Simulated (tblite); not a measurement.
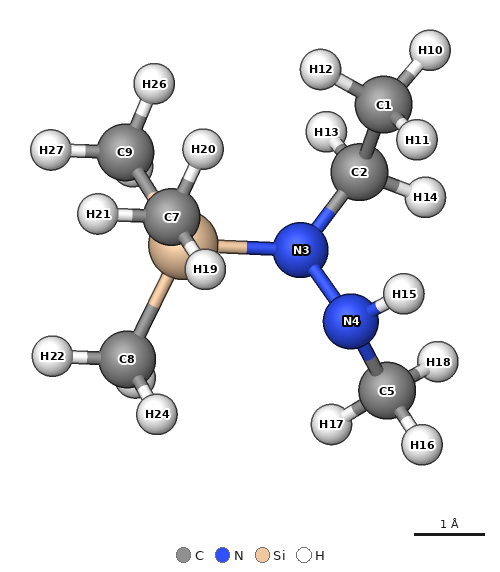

C6H18N2Si, before the relaxation. Style: ball-and-stick. Shown face on.

The calculation used GFN2-xTB geometry optimisation, gas phase in tblite 0.8.0.

```xyz
27

C     1.4483   -1.8735    1.1973
C     1.2576   -0.3559    1.3255
N     0.5638    0.2870    0.2218
N     1.4069    0.4284   -0.9629
C     2.0784    1.7184   -0.9344
Si   -1.1251    0.1165   -0.1845
C    -1.3811   -1.4037   -1.2403
C    -1.6942    1.6394   -1.1135
C    -2.1149   -0.0424    1.3973
H     2.0107   -2.2545    2.0524
H     1.9784   -2.1390    0.2840
H     0.4735   -2.3937    1.1968
H     0.7213   -0.1530    2.2808
H     2.2548    0.0968    1.4689
H     2.0994   -0.3165   -1.0238
H     2.6715    1.8265   -1.8425
H     1.3606    2.5484   -0.9210
H     2.7562    1.8157   -0.0882
H    -0.8093   -1.3417   -2.1606
H    -1.0697   -2.3113   -0.7006
H    -2.4421   -1.5066   -1.4949
H    -2.7713    1.5673   -1.3347
H    -1.5258    2.5495   -0.5168
H    -1.1740    1.7315   -2.0685
H    -1.9649    0.8352    2.0452
H    -1.8428   -0.9369    1.9601
H    -3.1862   -0.1053    1.1692
```

**Predict the outcome.**

The energy falls by 0.212 eV in 93 geometry steps. The largest moves after the best rigid fit, 0.27 Å, are those of H17 and H20. Largest moves by element: H 0.27 Å, C 0.14 Å, N 0.08 Å, Si 0.06 Å. Near-neighbour distances that change, for instance: N3–N4 1.461 → 1.413 Å, Si6–C7 1.868 → 1.913 Å, Si6–C8 1.872 → 1.903 Å, C2–H13 1.114 → 1.090 Å. Bond angles that change, for instance: C2–N3–N4 112.5° → 117.1°, N4–C5–H17 111.7° → 107.7°, H13–C2–H14 104.4° → 107.9°. The run took 0.79 s on 1 thread of Intel(R) Xeon(R) 6975P-C (shared host).

Step by step:

```json
{"step": "0", "E − E(0), eV": "0.0000"}
{"step": "1", "E − E(0), eV": "-0.0953"}
{"step": "2", "E − E(0), eV": "-0.1251"}
{"step": "3", "E − E(0), eV": "-0.1438"}
{"step": "4", "E − E(0), eV": "-0.1567"}
{"step": "5", "E − E(0), eV": "-0.1636"}
{"step": "6", "E − E(0), eV": "-0.1698"}
{"step": "7", "E − E(0), eV": "-0.1748"}
{"step": "8", "E − E(0), eV": "-0.1781"}
{"step": "9", "E − E(0), eV": "-0.1801"}
{"step": "10", "E − E(0), eV": "-0.1816"}
{"step": "14", "E − E(0), eV": "-0.1873"}
{"step": "19", "E − E(0), eV": "-0.1967"}
{"step": "23", "E − E(0), eV": "-0.2007"}
{"step": "27", "E − E(0), eV": "-0.2023"}
{"step": "32", "E − E(0), eV": "-0.2044"}
{"step": "36", "E − E(0), eV": "-0.2060"}
{"step": "41", "E − E(0), eV": "-0.2076"}
{"step": "45", "E − E(0), eV": "-0.2084"}
{"step": "49", "E − E(0), eV": "-0.2092"}
{"step": "54", "E − E(0), eV": "-0.2096"}
{"step": "58", "E − E(0), eV": "-0.2099"}
{"step": "62", "E − E(0), eV": "-0.2103"}
{"step": "67", "E − E(0), eV": "-0.2106"}
{"step": "71", "E − E(0), eV": "-0.2107"}
{"step": "76", "E − E(0), eV": "-0.2110"}
{"step": "80", "E − E(0), eV": "-0.2112"}
{"step": "84", "E − E(0), eV": "-0.2113"}
{"step": "89", "E − E(0), eV": "-0.2117"}
{"step": "93", "E − E(0), eV": "-0.2118"}
```

The structure at the end:

```xyz
27

C     1.5030   -1.8073    1.2387
C     1.2379   -0.3030    1.3277
N     0.5639    0.2348    0.1687
N     1.3520    0.4806   -0.9781
C     2.1252    1.7054   -0.8859
Si   -1.1254    0.0592   -0.1955
C    -1.5025   -1.4667   -1.2865
C    -1.6459    1.6281   -1.1379
C    -2.0777   -0.0781    1.4494
H     2.0156   -2.1540    2.1327
H     2.1204   -2.0436    0.3741
H     0.5602   -2.3388    1.1414
H     0.6073   -0.0988    2.1935
H     2.1854    0.2286    1.4688
H     1.9627   -0.3136   -1.1655
H     2.5916    1.8845   -1.8535
H     1.4343    2.5172   -0.6661
H     2.9087    1.6947   -0.1160
H    -0.8842   -1.4539   -2.1790
H    -1.3090   -2.4016   -0.7678
H    -2.5392   -1.4814   -1.6080
H    -2.6741    1.5545   -1.4770
H    -1.5668    2.5141   -0.5160
H    -1.0192    1.7776   -2.0099
H    -1.8481    0.7506    2.1114
H    -1.8483   -0.9978    1.9776
H    -3.1479   -0.0648    1.2710
```

The end point in the same view:

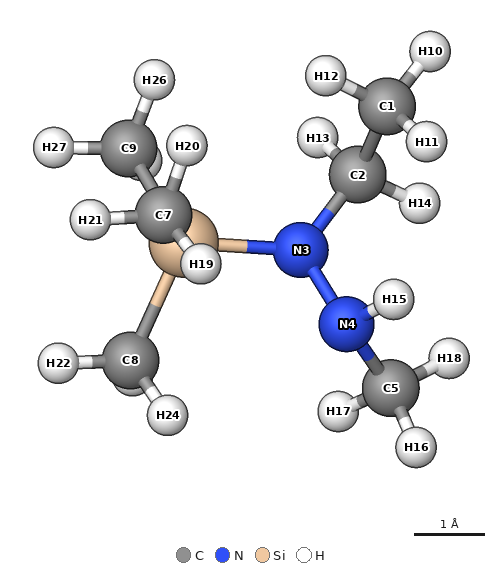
